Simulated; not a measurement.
# 5-layer 1T-CaBr2 (AA) in a perpendicular field, part 3 of 3

Wanted: the out-of-plane response of the 5-layer 1T-CaBr2 (AA). A positive field points along +c.

Plane-wave DFT, PBE-D3(BJ), built-in PAW.

So far. Step 6 (Atoms held, field 0.2 V/Å): The dipole is 0.356 e·Å, and the gap 3.233 eV.

### Step 7. Single point, field 0.3 V/Å

input.yaml reads:

```yaml
crystal:
  lattice:
    - [4.2132122684, 0.0, 0.0]
    - [-2.1066061342, 3.648748856, 0.0]
    - [0.0, 0.0, 46.1536815072]
  atoms:
    - { symbol: Br, position: [0.6666666667, 0.3333333333, 0.1950006956] }
    - { symbol: Ca, position: [0.0, 0.0, 0.2292102046] }
    - { symbol: Br, position: [0.3333333333, 0.6666666667, 0.2632593366] }
    - { symbol: Br, position: [0.6666666667, 0.3333333333, 0.3307043889] }
    - { symbol: Ca, position: [0.0, 0.0, 0.3647079204] }
    - { symbol: Br, position: [0.3333333333, 0.6666666667, 0.3987114648] }
    - { symbol: Br, position: [0.6666666667, 0.3333333333, 0.4659942696] }
    - { symbol: Ca, position: [0.0, 0.0, 0.5] }
    - { symbol: Br, position: [0.3333333333, 0.6666666667, 0.5340057304] }
    - { symbol: Br, position: [0.6666666667, 0.3333333333, 0.6012885352] }
    - { symbol: Ca, position: [0.0, 0.0, 0.6352920796] }
    - { symbol: Br, position: [0.3333333333, 0.6666666667, 0.6692956111] }
    - { symbol: Br, position: [0.6666666667, 0.3333333333, 0.7367406634] }
    - { symbol: Ca, position: [0.0, 0.0, 0.7707897954] }
    - { symbol: Br, position: [0.3333333333, 0.6666666667, 0.8049993044] }
kpoints:
  mp_grid: { grid: [12, 12, 1] }
  band_path:
    path: [[0, 0, 0], [0.5, 0, 0], [0.33333333, 0.33333333, 0], [0, 0, 0]]
    npoints: 16
hamiltonian:
  xc: pbe
  dispersion: d3bj
scf:
  occupations: { method: fermi_dirac, width: 0.02585 }
  convergence: { dr2_threshold: 1.0e-10 }
efield:
  axis: 3
  dipole_correction: true
  ramp_position: 0.97
  ramp_width: 0.06
  amplitude: 0.3
output:
  write_potential: true
  write_density: true
  volumetric_format: npy
```

Command:

```
$ dft run input.yaml --threads 4 --pin off --max-ram 16384MiB --backend cpu --events-out ev --progress --plain --runs-dir out
```

Numbers of over 12 decimals in the logs are rounded to 6 here.

The program printed:

```text
[...]
Crystal: 15 atoms, lattice volume = 709.518 Å³
Basis set: ecut = 420 eV, 13757 PW (Γ)
Bands: 75, of which v1, the nominal top of the filled ones, is band 60 counted from 1 (59 counted from 0)
Symmetry: 6 space group operations
k-points: 19 of 144 (time reversal used)
[...]
k-point 0: bands = [... 56 lower, -0.4622, 0.1312, 0.1812, 0.1812, 2.9815, 3.4168, 3.4168, 3.6530, ... 11 higher]
  k-point 1: bands = [... 56 lower, -0.4414, 0.0246, 0.1447, 0.1775, 3.1516, 3.3683, 3.4918, 3.7080, ... 11 higher]
  k-point 2: bands = [... 56 lower, -0.4653, -0.2389, 0.0484, 0.1812, 3.1264, 3.6616, 3.6933, 3.7474, ... 11 higher]
  k-point 18: bands = [... 56 lower, -0.8290, -0.5888, -0.4153, -0.2680, 3.7080, 3.8663, 3.8717, 4.3225, ... 11 higher]
[key lines of the parts left out:]
SCF converged after 11 iterations
Free energy (F): -36950.473061 eV
Fermi energy:    1.423258 eV
Dipole field:    D = 0.136214 V/Å  (p = 0.534102 e·Å, saw-weighted, corrected)
```

The job ended after 1.7 min (4 threads of Arm Neoverse V1, shared host; peak memory 2.2 GiB; 6.9 min of CPU time).

The dipole is 0.534 e·Å, and the gap 2.431 eV.

### Step 8. Response, atoms held

This step: plane-wave DFT, PBE-D3(BJ), built-in PAW; response to a field along the normal, atoms held.

The dipoles give the slope, and the difference of two potentials shows where the field is screened.

This step gave:

```
equivalent conductor thickness p/(ε₀AE) : 20.95 Å
distance between the outer atoms        : 28.15 Å
```

Table of dipole of the cell by applied field:

| applied field (V/Å) | dipole of the cell (e·Å) |
| --- | --- |
| -0.100 | -0.178 |
| 0.000 | 0 |
| 0.100 | 0.178 |
| 0.200 | 0.356 |
| 0.300 | 0.534 |

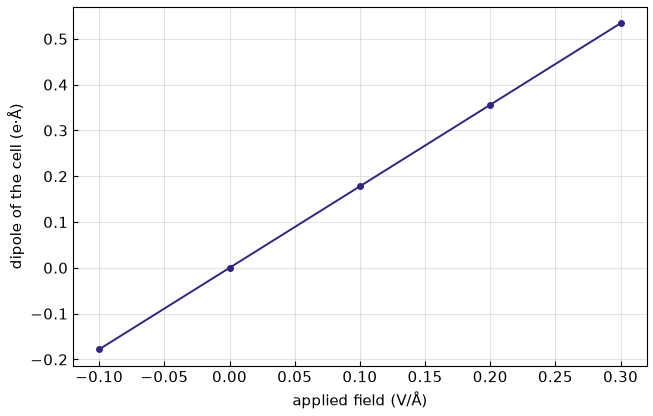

Dipole of the cell, plotted against applied field.

The local field over applied field oscillates, so the rows of the table below give means over windows of 6.2 Å about each position, cut where the curve ends. Its maxima inside the range that stand out by 2 % of the span (Å: value): 13.7: 0.454, 19.9: 0.452, 26.2: 0.452, 32.5: 0.454. Its minima: 10.5: 0.246, 16.9: 0.247, 23.1: 0.247, 29.3: 0.247, 35.8: 0.246.

Local field over the applied field, running mean. From the potentials at -0.1 and 0.1 V/Å; running mean over 2.8 Å. Local field over applied field against z; means over each step:

| z (Å) | local field over applied field |
| --- | --- |
| 7.14 | 0.696 |
| 13.34 | 0.334 |
| 19.54 | 0.333 |
| 25.74 | 0.333 |
| 31.94 | 0.334 |
| 38.14 | 0.590 |

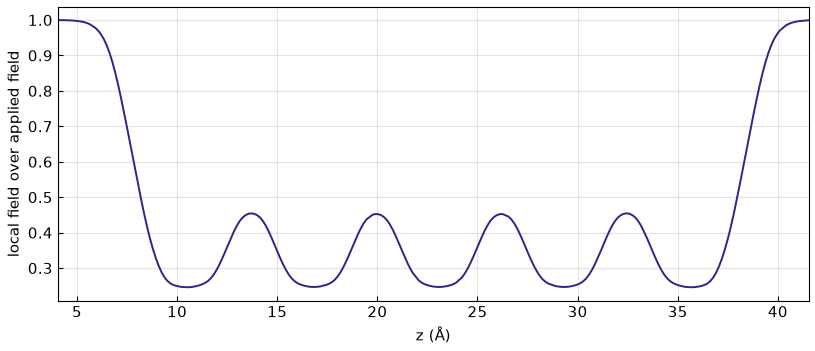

Local field over applied field against z.

The induced electron density oscillates, so the rows of the table below give means over windows of 3.17 Å about each position, cut where the curve ends. Its maxima inside the range that stand out by 2 % of the span (Å: e/Å³ per V/Å): 7.9: 0.00331, 11.2: 0.00133, 14.4: 0.00290, 17.5: 0.00130, 20.6: 0.00288, 23.8: 0.00129, 27.0: 0.00285, 30.0: 0.00131, 33.2: 0.00290, 36.2: 0.00138. Its minima: 10.0: -0.00138, 13.0: -0.00290, 16.2: -0.00131, 19.2: -0.00285, 22.4: -0.00129, 25.5: -0.00288, 28.6: -0.00125, 31.7: -0.00290, 34.9: -0.00133, 38.1: -0.00342.

Electrons, planar mean, per unit field. Table of induced electron density by z; means over each step:

| z (Å) | induced electron density (e/Å³ per V/Å) |
| --- | --- |
| 5.62 | 1.9e-4 |
| 8.79 | 9.7e-4 |
| 11.96 | -5.9e-4 |
| 15.13 | 5.8e-4 |
| 18.30 | -5.9e-4 |
| 21.47 | 5.8e-4 |
| 24.64 | -5.9e-4 |
| 27.81 | 5.9e-4 |
| 30.98 | -5.8e-4 |
| 34.15 | 5.8e-4 |
| 37.32 | -9.5e-4 |
| 40.49 | -2.5e-4 |

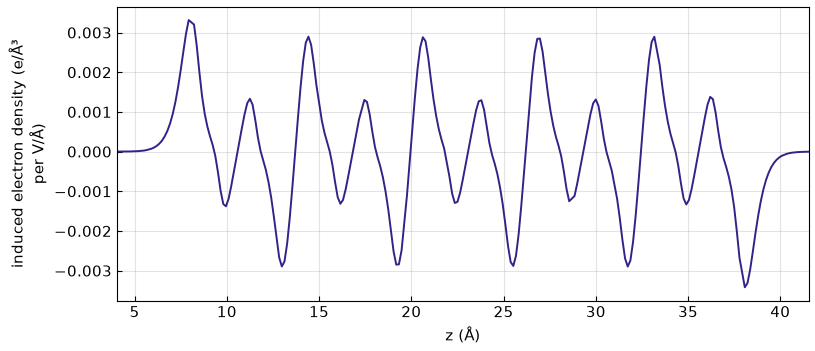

Induced electron density against z.

The smaller of the gaps on the path and on the k-mesh, counted as 0 under 0.03 eV; in a wide-gap layer a fall can come from a state in the tilted vacuum. The gap by applied field:

| applied field (V/Å) | gap (eV) |
| --- | --- |
| -0.100 | 3.99 |
| 0.000 | 4.50 |
| 0.100 | 3.99 |
| 0.200 | 3.23 |
| 0.300 | 2.43 |

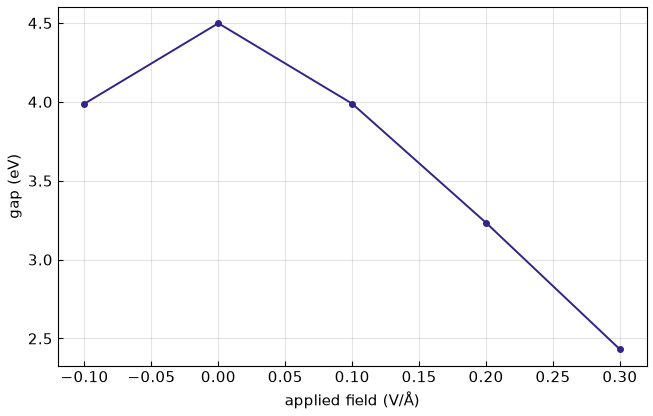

Gap against applied field.

By hand: between -0.1 and 0.1 V/Å the dipole changes by 0.3560 e·Å, a slope of 1.780 e·Å²/V. A perfect conductor of thickness t has p = ε₀AEt, so t = 180.95 × 1.780 / 15.373 = 20.95 Å (e/ε₀ = 180.95 V·Å, A in Å²).

The induced dipole is that of a conductor 20.95 Å thick.

### Step 9. Outcome

- gap without field: 4.50 eV
- ionisation energy, upper face: 7.25 eV
- electron affinity, upper face: 2.75 eV
- equivalent conductor thickness, atoms held: 21.0 Å

**Reading.** The induced dipole equals that of a perfect conductor 20.95 Å thick, while the outer atoms lie 28.15 Å apart; an out-of-plane ε follows only once a thickness t is chosen, by 1 − 1/ε = 20.95 Å / t. The gap goes from 4.50 eV to 2.43 eV at 0.3 V/Å. In a field the lowest empty level of a wide-gap layer can be a state in the vacuum, whose place depends on the cell. With the field reversed the gap is 3.99 eV at -0.1 V/Å. Semilocal functionals give gaps that are too small, and excitons are not included. Spin-orbit coupling is left out.

[Logs are printed without paths, hosts, clocks, repeated set-up lines and the standing remarks that a program may print on its own settings, such as how far it seeks lower states.]

[Hosts, paths, dates, database ids (printed as entryN), source tags and the programs' standing remarks are cut or masked in the printed files.]

[Maps of the electrostatic potential energy from the program leave out the sawtooth potential of an applied field or a dipole correction, so their vacuum need not be flat; planar profiles and work functions include it.]
